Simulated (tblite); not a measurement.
## Geometry relaxation of C5H16OSi2 (part 2 of 2)

The same run, continued: C5H16OSi2; GFN2-xTB geometry optimisation, gas phase (tblite 0.8.0). 

Geometry of the input (Å):
```
C  3.2818  1.5835  0.0905
O  2.1440  0.8225  -0.3292
C  2.0414  -0.4046  0.4315
Si 0.5976  -1.5040  -0.0456
Si -1.3865  -0.3192  0.2395
C  -2.8050  -1.4945  -0.0616
C  -1.4232  0.3456  1.9689
C  -1.4105  1.0742  -1.0024
H  3.3105  2.4945  -0.5104
H  4.1950  1.0254  -0.0660
H  3.1773  1.8651  1.1432
H  1.9401  -0.1509  1.4931
H  2.9524  -0.9734  0.3098
H  0.5656  -2.6980  0.8601
H  0.7010  -1.9861  -1.4393
H  -2.7702  -1.9087  -1.0585
H  -3.7583  -0.9778  0.0640
H  -2.7767  -2.3320  0.6509
H  -0.5839  1.0213  2.1649
H  -1.3701  -0.4672  2.7118
H  -2.3507  0.9076  2.1580
H  -2.3504  1.6394  -0.9269
H  -0.5832  1.7748  -0.8318
H  -1.3494  0.6823  -2.0310
```

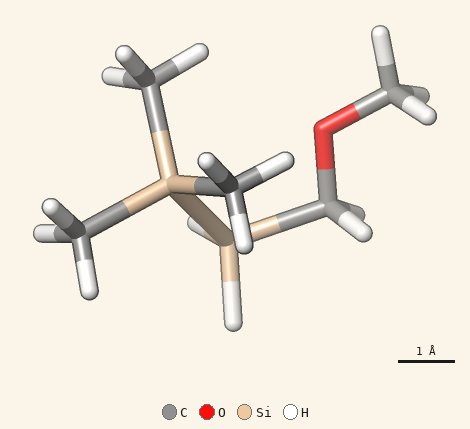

**Figure 1.** The geometry at step 176 of the log (stick view, seen at a tilt).

Trajectory as extended XYZ, continued
```
24
Properties=species:S:1:pos:R:3:forces:R:3 step=88 energy=-716.85280
C     3.0035    1.5918    0.1141   -0.0040   0.0000   0.0020
O     1.9627    0.6815   -0.1087   -0.0040  -0.0020  -0.0180
C     2.1439   -0.5625    0.5433   -0.0050  -0.0030  -0.0040
Si    0.6615   -1.6181   -0.0421   -0.0140  -0.0070   0.0010
Si   -1.2720   -0.3374    0.1999    0.0120  -0.0100  -0.0130
C    -2.8188   -1.4356   -0.0533   -0.0130  -0.0050   0.0000
C    -1.3959    0.4228    1.9534    0.0020  -0.0010  -0.0020
C    -1.3487    1.1062   -1.0504   -0.0030  -0.0030   0.0000
H     2.7554    2.5014   -0.4307    0.0010   0.0040  -0.0020
H     3.9599    1.1962   -0.2519    0.0080   0.0080   0.0060
H     3.1072    1.8227    1.1825    0.0050   0.0000   0.0120
H     2.1662   -0.4143    1.6319   -0.0110  -0.0150   0.0060
H     3.1123   -0.9976    0.2647    0.0000  -0.0050  -0.0130
H     0.7166   -2.8631    0.7471    0.0200   0.0040   0.0050
H     0.9791   -2.0321   -1.4182    0.0000   0.0090   0.0140
H    -2.8356   -1.8732   -1.0466    0.0080   0.0010  -0.0090
H    -3.7366   -0.8683    0.0680   -0.0120   0.0110  -0.0030
H    -2.8455   -2.2528    0.6606    0.0060  -0.0080   0.0090
H    -0.5749    1.1110    2.1311    0.0010   0.0000   0.0160
H    -1.3589   -0.3427    2.7235    0.0030   0.0060   0.0080
H    -2.3219    0.9764    2.0854    0.0040   0.0050   0.0150
H    -2.1661    1.7890   -0.8328   -0.0040   0.0010  -0.0130
H    -0.4238    1.6736   -1.0211   -0.0040   0.0000  -0.0130
H    -1.4813    0.7450   -2.0660    0.0040   0.0060  -0.0040
24
Properties=species:S:1:pos:R:3:forces:R:3 step=110 energy=-716.85457
C     2.9719    1.6092    0.1475   -0.0060  -0.0080   0.0050
O     1.9458    0.6890   -0.1032   -0.0060  -0.0010  -0.0060
C     2.1459   -0.5686    0.5158    0.0030  -0.0030  -0.0040
Si    0.6565   -1.6321   -0.0373    0.0030   0.0020   0.0020
Si   -1.2673   -0.3361    0.1979   -0.0210  -0.0060   0.0140
C    -2.8290   -1.4172   -0.0469    0.0020  -0.0010  -0.0010
C    -1.3726    0.4243    1.9542    0.0050   0.0000  -0.0070
C    -1.3341    1.0886   -1.0756    0.0020  -0.0080   0.0040
H     2.7041    2.5331   -0.3631    0.0080   0.0020   0.0070
H     3.9346    1.2457   -0.2350    0.0000  -0.0020  -0.0070
H     3.0777    1.8010    1.2235   -0.0060   0.0130   0.0070
H     2.1949   -0.4448    1.6069   -0.0020  -0.0050  -0.0020
H     3.1084   -0.9932    0.2025    0.0080  -0.0040  -0.0010
H     0.7447   -2.8625    0.7711   -0.0090  -0.0030   0.0070
H     0.9519   -2.0719   -1.4092    0.0080   0.0040  -0.0120
H    -2.8462   -1.8640   -1.0365    0.0020   0.0000   0.0040
H    -3.7400   -0.8358    0.0636    0.0090  -0.0050   0.0020
H    -2.8682   -2.2272    0.6752   -0.0020   0.0080  -0.0020
H    -0.5410    1.1002    2.1309   -0.0030   0.0000   0.0030
H    -1.3390   -0.3459    2.7204   -0.0040   0.0130  -0.0040
H    -2.2901    0.9897    2.0976    0.0120  -0.0050   0.0010
H    -2.1380    1.7894   -0.8655   -0.0040  -0.0020  -0.0020
H    -0.3997    1.6402   -1.0692    0.0030   0.0080   0.0000
H    -1.4827    0.7087   -2.0822   -0.0020   0.0020  -0.0060
24
Properties=species:S:1:pos:R:3:forces:R:3 step=132 energy=-716.85548
C     2.9436    1.6150    0.1830    0.0060   0.0090  -0.0010
O     1.9327    0.6860   -0.0946    0.0050   0.0060   0.0100
C     2.1519   -0.5830    0.4948    0.0010  -0.0030  -0.0020
Si    0.6568   -1.6401   -0.0508   -0.0320  -0.0090  -0.0110
Si   -1.2618   -0.3356    0.1980    0.0000  -0.0040  -0.0030
C    -2.8281   -1.4122   -0.0346    0.0020  -0.0010   0.0030
C    -1.3457    0.4427    1.9477    0.0020   0.0030  -0.0010
C    -1.3362    1.0761   -1.0899    0.0040  -0.0090   0.0060
H     2.6725    2.5445   -0.3154   -0.0120   0.0030  -0.0010
H     3.9153    1.2712   -0.1951   -0.0020  -0.0070   0.0080
H     3.0329    1.7928    1.2632    0.0050  -0.0030  -0.0020
H     2.2205   -0.4829    1.5870    0.0020   0.0050   0.0010
H     3.1098   -0.9955    0.1531    0.0140  -0.0020   0.0090
H     0.7298   -2.8717    0.7572    0.0080  -0.0020   0.0080
H     0.9549   -2.0837   -1.4215   -0.0100   0.0070  -0.0080
H    -2.8421   -1.8720   -1.0183   -0.0040  -0.0020   0.0050
H    -3.7363   -0.8247    0.0635    0.0030   0.0000   0.0000
H    -2.8760   -2.2116    0.6983    0.0040   0.0000   0.0020
H    -0.5003    1.1040    2.1130    0.0020   0.0040   0.0000
H    -1.3244   -0.3171    2.7242    0.0040  -0.0070  -0.0080
H    -2.2505    1.0277    2.0900   -0.0010   0.0050  -0.0080
H    -2.1513    1.7689   -0.8951    0.0100  -0.0100  -0.0020
H    -0.4082    1.6389   -1.0807   -0.0110   0.0070  -0.0080
H    -1.4713    0.6820   -2.0934    0.0020   0.0130   0.0030
24
Properties=species:S:1:pos:R:3:forces:R:3 step=154 energy=-716.85679
C     2.8981    1.6198    0.2470   -0.0060  -0.0040   0.0020
O     1.9095    0.6783   -0.0662   -0.0070  -0.0010  -0.0070
C     2.1542   -0.6084    0.4728   -0.0060  -0.0050  -0.0040
Si    0.6548   -1.6591   -0.0815    0.0180   0.0020   0.0090
Si   -1.2466   -0.3353    0.1823    0.0090   0.0060   0.0070
C    -2.8210   -1.4075   -0.0011   -0.0030  -0.0020   0.0000
C    -1.2978    0.4756    1.9176    0.0010   0.0040  -0.0030
C    -1.3405    1.0620   -1.1196    0.0050  -0.0010  -0.0030
H     2.6090    2.5556   -0.2289    0.0040   0.0080   0.0030
H     3.8803    1.3068   -0.1300    0.0010  -0.0010  -0.0010
H     2.9732    1.7692    1.3325    0.0070  -0.0010   0.0020
H     2.2409   -0.5459    1.5667   -0.0060  -0.0010  -0.0040
H     3.1116   -0.9962    0.1010    0.0000  -0.0010   0.0050
H     0.7358   -2.8969    0.7184   -0.0050   0.0090  -0.0190
H     0.9339   -2.0868   -1.4620    0.0040   0.0020   0.0130
H    -2.8487   -1.8990   -0.9686   -0.0060  -0.0050  -0.0060
H    -3.7231   -0.8096    0.0871   -0.0110  -0.0030   0.0050
H    -2.8655   -2.1820    0.7580   -0.0050  -0.0040   0.0050
H    -0.4325    1.1151    2.0651   -0.0030   0.0000   0.0050
H    -1.2953   -0.2700    2.7084    0.0000   0.0080  -0.0110
H    -2.1846    1.0905    2.0491    0.0060  -0.0040   0.0080
H    -2.1794    1.7308   -0.9415    0.0120  -0.0090  -0.0060
H    -0.4307    1.6536   -1.1001   -0.0080   0.0020  -0.0050
H    -1.4474    0.6593   -2.1229   -0.0040   0.0040   0.0040
24
Properties=species:S:1:pos:R:3:forces:R:3 step=176 energy=-716.85820
C     2.8846    1.6158    0.3072    0.0070  -0.0050   0.0020
O     1.9047    0.6775   -0.0412   -0.0070   0.0080   0.0000
C     2.1441   -0.6194    0.4757   -0.0040   0.0030  -0.0040
Si    0.6537   -1.6526   -0.1278   -0.0200   0.0030  -0.0080
Si   -1.2472   -0.3304    0.1625    0.0010  -0.0260  -0.0060
C    -2.8251   -1.4106    0.0467    0.0060   0.0060  -0.0020
C    -1.2521    0.5083    1.8846    0.0010  -0.0020  -0.0010
C    -1.3607    1.0405   -1.1657   -0.0050  -0.0070   0.0110
H     2.5849    2.5688   -0.1277    0.0060  -0.0160   0.0100
H     3.8687    1.3287   -0.0852    0.0010  -0.0010  -0.0050
H     2.9637    1.7186    1.3979   -0.0030   0.0110   0.0000
H     2.2111   -0.5790    1.5717    0.0020   0.0000   0.0020
H     3.1070   -1.0004    0.1124    0.0100   0.0090   0.0020
H     0.7233   -2.9195    0.6240    0.0010  -0.0020  -0.0010
H     0.9517   -2.0301   -1.5186   -0.0010   0.0010   0.0040
H    -2.8791   -1.9228   -0.9094   -0.0050   0.0020   0.0120
H    -3.7285   -0.8163    0.1501    0.0110   0.0000  -0.0030
H    -2.8434   -2.1687    0.8241    0.0010   0.0040  -0.0150
H    -0.3737    1.1349    2.0051    0.0020   0.0070   0.0040
H    -1.2443   -0.2279    2.6835    0.0070  -0.0040   0.0080
H    -2.1256    1.1380    2.0305   -0.0060   0.0060  -0.0070
H    -2.2219    1.6861   -1.0149   -0.0100   0.0070   0.0040
H    -0.4704    1.6606   -1.1380    0.0030  -0.0020  -0.0140
H    -1.4373    0.6194   -2.1641    0.0030  -0.0040   0.0030
24
Properties=species:S:1:pos:R:3:forces:R:3 step=198 energy=-716.85919
C     2.8778    1.6126    0.3620   -0.0010   0.0020   0.0000
O     1.8899    0.6862    0.0048    0.0030  -0.0020  -0.0010
C     2.1365   -0.6244    0.4827   -0.0010   0.0000   0.0010
Si    0.6565   -1.6489   -0.1617    0.0030  -0.0040   0.0010
Si   -1.2439   -0.3353    0.1534    0.0070  -0.0010   0.0050
C    -2.8289   -1.4062    0.0761   -0.0010  -0.0010   0.0000
C    -1.2157    0.5346    1.8598   -0.0010   0.0010  -0.0010
C    -1.3839    1.0091   -1.1987   -0.0010   0.0020   0.0000
H     2.5752    2.5752   -0.0476    0.0070   0.0040  -0.0010
H     3.8551    1.3305   -0.0509    0.0000   0.0030   0.0030
H     2.9719    1.6936    1.4534   -0.0030  -0.0060  -0.0010
H     2.1977   -0.6165    1.5800    0.0050  -0.0050  -0.0020
H     3.1052   -0.9848    0.1130   -0.0050   0.0000   0.0020
H     0.7300   -2.9397    0.5477   -0.0010   0.0010   0.0040
H     0.9652   -1.9801   -1.5617    0.0000   0.0010  -0.0020
H    -2.9079   -1.9179   -0.8782   -0.0060  -0.0040  -0.0010
H    -3.7237   -0.8031    0.1982   -0.0020  -0.0010  -0.0010
H    -2.8382   -2.1642    0.8532    0.0040  -0.0030   0.0010
H    -0.3369    1.1660    1.9487   -0.0040   0.0010   0.0020
H    -1.1885   -0.1853    2.6734    0.0010   0.0030  -0.0030
H    -2.0883    1.1652    2.0097    0.0000  -0.0010   0.0000
H    -2.2482    1.6510   -1.0491    0.0000   0.0070   0.0000
H    -0.4978    1.6358   -1.1979   -0.0010   0.0030  -0.0040
H    -1.4710    0.5661   -2.1867   -0.0030   0.0000   0.0000
24
Properties=species:S:1:pos:R:3:forces:R:3 step=220 energy=-716.85982
C     2.8972    1.6043    0.4128   -0.0010  -0.0010   0.0010
O     1.9120    0.6921    0.0135   -0.0010   0.0010  -0.0050
C     2.1413   -0.6281    0.4725   -0.0010   0.0000  -0.0010
Si    0.6573   -1.6345   -0.1908    0.0020  -0.0010   0.0000
Si   -1.2462   -0.3290    0.1384   -0.0010   0.0030  -0.0040
C    -2.8238   -1.4140    0.1040    0.0000   0.0000   0.0000
C    -1.2021    0.5604    1.8342    0.0000   0.0020   0.0000
C    -1.4242    0.9967   -1.2287    0.0000   0.0010   0.0010
H     2.6169    2.5765    0.0100   -0.0020  -0.0010   0.0000
H     3.8840    1.3194    0.0254    0.0010   0.0000  -0.0030
H     2.9592    1.6658    1.5077    0.0010   0.0040   0.0040
H     2.1974   -0.6375    1.5701   -0.0020  -0.0030   0.0010
H     3.1086   -0.9925    0.1031    0.0010  -0.0020   0.0010
H     0.7236   -2.9334    0.5046   -0.0010  -0.0010  -0.0010
H     0.9673   -1.9491   -1.5944    0.0000   0.0000   0.0000
H    -2.9266   -1.9279   -0.8468    0.0020  -0.0010  -0.0010
H    -3.7197   -0.8178    0.2505   -0.0020  -0.0030   0.0000
H    -2.8047   -2.1709    0.8820    0.0010  -0.0010   0.0000
H    -0.3330    1.2074    1.9023    0.0010   0.0030  -0.0020
H    -1.1489   -0.1505    2.6544    0.0010  -0.0010   0.0000
H    -2.0828    1.1772    1.9929   -0.0020   0.0020   0.0000
H    -2.2864    1.6383   -1.0651    0.0030   0.0010   0.0000
H    -0.5414    1.6275   -1.2615    0.0000  -0.0040   0.0020
H    -1.5367    0.5395   -2.2078   -0.0020   0.0000   0.0050
24
Properties=species:S:1:pos:R:3:forces:R:3 step=243 energy=-716.86000
C     2.8954    1.6021    0.4196    0.0010   0.0000   0.0010
O     1.9107    0.6906    0.0177    0.0030  -0.0010   0.0000
C     2.1398   -0.6309    0.4736   -0.0010  -0.0010   0.0000
Si    0.6560   -1.6340   -0.1945   -0.0010  -0.0010  -0.0010
Si   -1.2469   -0.3279    0.1377    0.0010   0.0000   0.0010
C    -2.8198   -1.4198    0.1060    0.0000   0.0000   0.0000
C    -1.2013    0.5699    1.8291    0.0000   0.0000   0.0000
C    -1.4257    0.9971   -1.2298    0.0000   0.0000   0.0010
H     2.6126    2.5759    0.0222   -0.0010  -0.0020  -0.0010
H     3.8817    1.3206    0.0284   -0.0010   0.0010   0.0000
H     2.9598    1.6589    1.5147    0.0000   0.0010   0.0000
H     2.1934   -0.6438    1.5712    0.0010   0.0010  -0.0010
H     3.1076   -0.9947    0.1048   -0.0010   0.0010   0.0020
H     0.7200   -2.9357    0.4959    0.0000   0.0000  -0.0010
H     0.9674   -1.9436   -1.5988    0.0000   0.0000   0.0000
H    -2.9211   -1.9324   -0.8458   -0.0010  -0.0010   0.0010
H    -3.7193   -0.8300    0.2561    0.0000   0.0000  -0.0010
H    -2.7940   -2.1786    0.8821    0.0010   0.0010   0.0000
H    -0.3384    1.2263    1.8869    0.0000   0.0000   0.0010
H    -1.1351   -0.1352    2.6533    0.0000  -0.0010  -0.0020
H    -2.0873    1.1788    1.9902    0.0000   0.0000  -0.0010
H    -2.2715    1.6564   -1.0525    0.0000   0.0010   0.0010
H    -0.5310    1.6098   -1.2792    0.0000   0.0010  -0.0010
H    -1.5648    0.5402   -2.2055    0.0000  -0.0010   0.0000
```

Summary

```tsv
quantity	value
outcome	converged
total energy	−716.8600 eV
hardware	1 CPU thread, shared host
wall time	3.8 s
peak memory	0.19 GiB
```

Hardware: one thread of Arm Neoverse N1. The machine was shared with other jobs.
